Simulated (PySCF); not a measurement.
## Geometry relaxation of C₄H₈F₂

- system: C₄H₈F₂
- method: PBE0-D3(BJ)/def2-SVP geometry optimisation from a GFN2-xTB Hessian, gas phase (PySCF 2.14.0)

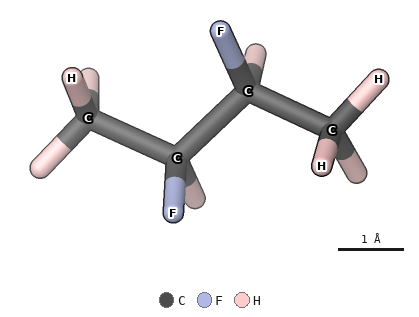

Fig. 1: The input geometry (stick view, seen at a tilt).

Key numbers:

- outcome: converged
- total energy: −356.288282 hartree
- hardware: 1 CPU thread, shared host
- wall time: 29 s
- peak memory: 0.54 GiB

Input:
```
{"job": {"kind": "geom", "xc": "PBE0", "basis": "def2-SVP", "d3": "d3bj", "grid": 1, "maxiter": 40}, "charge": 0, "multiplicity": 1}
C     -1.906956    -0.125614    -0.176492
C     -0.491748     0.426186    -0.230986
F     -0.003872     0.288395    -1.515964
C      0.456412    -0.270986     0.756965
C      1.915020     0.090739     0.528923
F      0.309500    -1.640409     0.650358
H     -1.890650    -1.194022    -0.376685
H     -2.333730     0.047822     0.807012
H     -2.521387     0.364182    -0.927200
H     -0.474722     1.504900    -0.023854
H      0.137553    -0.019290     1.777669
H      2.200063    -0.160933    -0.489591
H      2.543284    -0.466517     1.218769
H      2.060557     1.155074     0.688998
```

The first line tells a small driver script what to run in PySCF; the rest is the geometry in Å.

Run as:
```bash
OMP_NUM_THREADS=1 python <driver script> task.json out
```

Output:
```
step      E/eV     max force
  0     -9695.06434   0.8146
  1     -9695.09654   0.1427
  2     -9695.09722   0.0380
  3     -9695.09802   0.0319
  4     -9695.09798   0.0210
```

Trajectory as extended XYZ (Å, eV, eV/Å), 5 frames, from step=0 to step=4:
```
14
Properties=species:S:1:pos:R:3:forces:R:3 step=0 energy=-9695.06434
C    -1.9070   -0.1256   -0.1765    0.7470   0.3000  -0.1250
C    -0.4917    0.4262   -0.2310   -0.0340  -0.4990   0.1350
F    -0.0039    0.2884   -1.5160    0.0350  -0.1380  -0.0240
C     0.4564   -0.2710    0.7570    0.1190   0.1100  -0.4840
C     1.9150    0.0907    0.5289   -0.7500  -0.2840   0.1420
F     0.3095   -1.6404    0.6504    0.0040  -0.0240  -0.1580
H    -1.8906   -1.1940   -0.3767    0.0280  -0.3900  -0.0330
H    -2.3337    0.0478    0.8070   -0.2460   0.0440   0.4170
H    -2.5214    0.3642   -0.9272   -0.2590   0.2120  -0.2530
H    -0.4747    1.5049   -0.0239   -0.0570   0.1880   0.2420
H     0.1376   -0.0193    1.7777   -0.0440   0.2540   0.1730
H     2.2001   -0.1609   -0.4896    0.0730  -0.0610  -0.3770
H     2.5433   -0.4665    1.2188    0.2510  -0.1730   0.2900
H     2.0606    1.1551    0.6890    0.1320   0.4620   0.0550
14
Properties=species:S:1:pos:R:3:forces:R:3 step=1 energy=-9695.09654
C    -1.8923   -0.1302   -0.1855   -0.1090  -0.0460   0.0420
C    -0.4926    0.4280   -0.2175    0.0600   0.0830  -0.0050
F     0.0047    0.3114   -1.5028   -0.0230   0.0110   0.0220
C     0.4542   -0.2593    0.7536   -0.0750  -0.0130   0.0510
C     1.9051    0.0767    0.5227    0.1200   0.0720  -0.0280
F     0.2940   -1.6290    0.6531    0.0170   0.0110   0.0100
H    -1.8697   -1.2033   -0.4268    0.0060   0.0590   0.0110
H    -2.3406   -0.0082    0.8146    0.0430  -0.0050  -0.0790
H    -2.5259    0.3902   -0.9189    0.0340  -0.0180   0.0310
H    -0.4967    1.5076    0.0336    0.0070  -0.0700  -0.0210
H     0.1441    0.0319    1.7770    0.0130  -0.0260  -0.0580
H     2.1996   -0.2309   -0.4924   -0.0280   0.0240   0.0740
H     2.5377   -0.4472    1.2556   -0.0430   0.0290  -0.0490
H     2.0777    1.1619    0.6218   -0.0220  -0.1100  -0.0020
14
Properties=species:S:1:pos:R:3:forces:R:3 step=2 energy=-9695.09722
C    -1.8984   -0.1180   -0.1710   -0.0170  -0.0300  -0.0160
C    -0.4871    0.4103   -0.2347   -0.0160   0.0030  -0.0040
F    -0.0096    0.2542   -1.5222    0.0120   0.0050   0.0100
C     0.4562   -0.2757    0.7383    0.0180  -0.0070   0.0170
C     1.9046    0.0936    0.5350    0.0070  -0.0210  -0.0190
F     0.3241   -1.6457    0.6109   -0.0150   0.0230   0.0020
H    -1.8959   -1.2022   -0.3487   -0.0030   0.0080  -0.0100
H    -2.3433    0.0735    0.8164    0.0070  -0.0010   0.0120
H    -2.5194    0.3704   -0.9347    0.0060   0.0020   0.0040
H    -0.4662    1.4923   -0.0076    0.0010   0.0130   0.0020
H     0.1272   -0.0083    1.7600   -0.0030  -0.0080   0.0040
H     2.2039   -0.1395   -0.4954    0.0100  -0.0110  -0.0140
H     2.5395   -0.4722    1.2301    0.0010  -0.0100   0.0120
H     2.0638    1.1667    0.7116   -0.0090   0.0310   0.0010
14
Properties=species:S:1:pos:R:3:forces:R:3 step=3 energy=-9695.09802
C    -1.8955   -0.1260   -0.1794    0.0180   0.0200  -0.0070
C    -0.4897    0.4202   -0.2259   -0.0060  -0.0150   0.0060
F    -0.0008    0.2839   -1.5112    0.0040   0.0030  -0.0110
C     0.4543   -0.2655    0.7482    0.0080   0.0050  -0.0070
C     1.9054    0.0847    0.5275   -0.0260  -0.0120   0.0140
F     0.3058   -1.6349    0.6397   -0.0010  -0.0120  -0.0060
H    -1.8810   -1.2018   -0.3971    0.0000  -0.0200  -0.0050
H    -2.3375    0.0239    0.8160   -0.0120  -0.0010   0.0190
H    -2.5234    0.3837   -0.9226   -0.0050   0.0050  -0.0040
H    -0.4823    1.5001    0.0119   -0.0010   0.0110   0.0070
H     0.1364    0.0168    1.7693   -0.0020   0.0020   0.0060
H     2.1994   -0.1871   -0.4944    0.0070  -0.0070  -0.0260
H     2.5375   -0.4609    1.2408    0.0080  -0.0080   0.0120
H     2.0707    1.1625    0.6651    0.0070   0.0280   0.0010
14
Properties=species:S:1:pos:R:3:forces:R:3 step=4 energy=-9695.09798
C    -1.8950   -0.1260   -0.1802   -0.0030  -0.0040   0.0020
C    -0.4902    0.4224   -0.2231    0.0010   0.0050  -0.0010
F    -0.0004    0.2945   -1.5094   -0.0020   0.0020   0.0070
C     0.4545   -0.2660    0.7483   -0.0030  -0.0020  -0.0090
C     1.9053    0.0828    0.5266    0.0170   0.0050  -0.0010
F     0.3050   -1.6356    0.6381    0.0010   0.0040   0.0000
H    -1.8789   -1.2010   -0.4062    0.0000   0.0060   0.0000
H    -2.3379    0.0149    0.8170    0.0030  -0.0020  -0.0060
H    -2.5241    0.3884   -0.9196    0.0010   0.0000   0.0020
H    -0.4849    1.5015    0.0207    0.0000  -0.0070   0.0020
H     0.1373    0.0154    1.7700    0.0000  -0.0020   0.0010
H     2.2032   -0.2092   -0.4901   -0.0050   0.0090   0.0180
H     2.5366   -0.4476    1.2536   -0.0070   0.0070  -0.0160
H     2.0688    1.1650    0.6423   -0.0010  -0.0210   0.0010
```

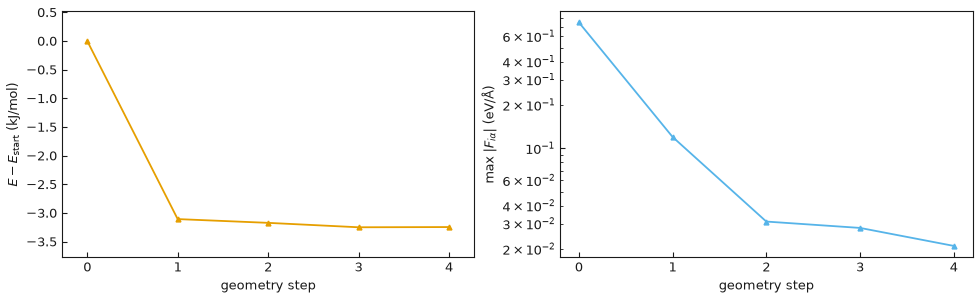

Fig. 2: Progress of the relaxation, step by step (steps are counted from 0).

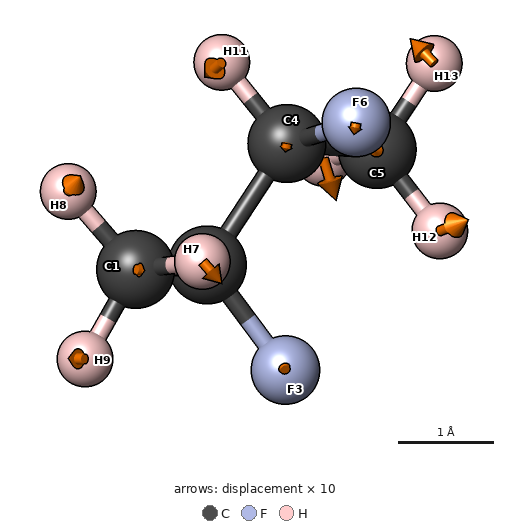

Fig. 3: The starting structure with the displacements as orange arrows, magnified 10 times (ball-and-stick view, seen at a tilt). The two geometries are laid on each other by the best rigid fit. After 4 geometry steps the energy has fallen by 3.25 kJ/mol. Largest force component: 0.75 eV/Å at the start, 0.021 eV/Å at the end. The largest moves after the best rigid fit, 0.048 Å, are those of H12 and H14. Largest moves by element: H 0.048 Å, F 0.014 Å, C 0.013 Å. Among the contacts that change: C2–C4 1.537 → 1.520 Å, C1–H7 1.087 → 1.099 Å, C1–C2 1.520 → 1.509 Å, C2–H10 1.099 → 1.106 Å. (Atoms are counted from 1 in the order of the input.)

Hardware used: one thread of Intel Xeon Platinum 8124M. The machine was shared with other jobs.
